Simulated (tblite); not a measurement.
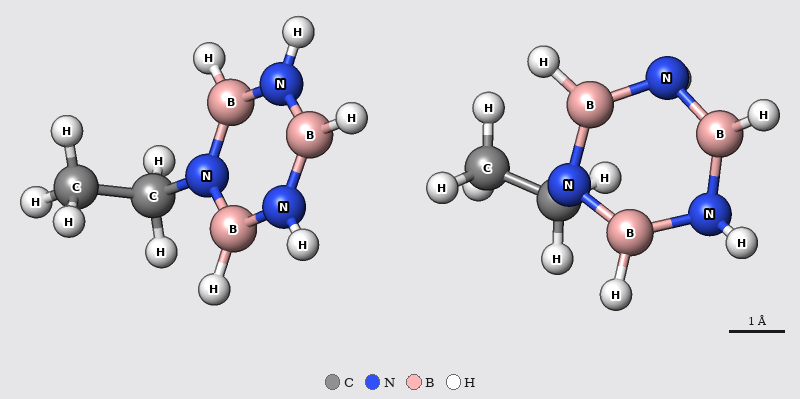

Two geometries of C₂H₁₀B₃N₃, drawn at one scale. One is the start of a relaxation, the other its converged end. The picture is a ball-and-stick view, seen at a tilt.

Method: tblite, GFN2-xTB geometry optimisation, gas phase. 

Which geometry has the lower energy?

The left one is the relaxed one. After 145 geometry steps the energy has fallen by 4.381 eV. An H atom moves most after the best rigid fit: 2.23 Å. By element the largest moves are H 2.23 Å, B 1.32 Å, N 1.16 Å, C 0.72 Å. Near-neighbour distances that change, for instance: B–N 1.553 → 1.420 Å, B–N 1.533 → 1.415 Å, H–N 1.050 → 1.008 Å, C–H 1.124 → 1.094 Å. Among the angles between lasting bonds that change: B–N–B 106.4° → 123.2°, B–N–B 107.7° → 123.2°, B–N–B 107.4° → 120.7°. The run took 0.7 s on 1 thread of Arm Neoverse V2, with other jobs on the host.
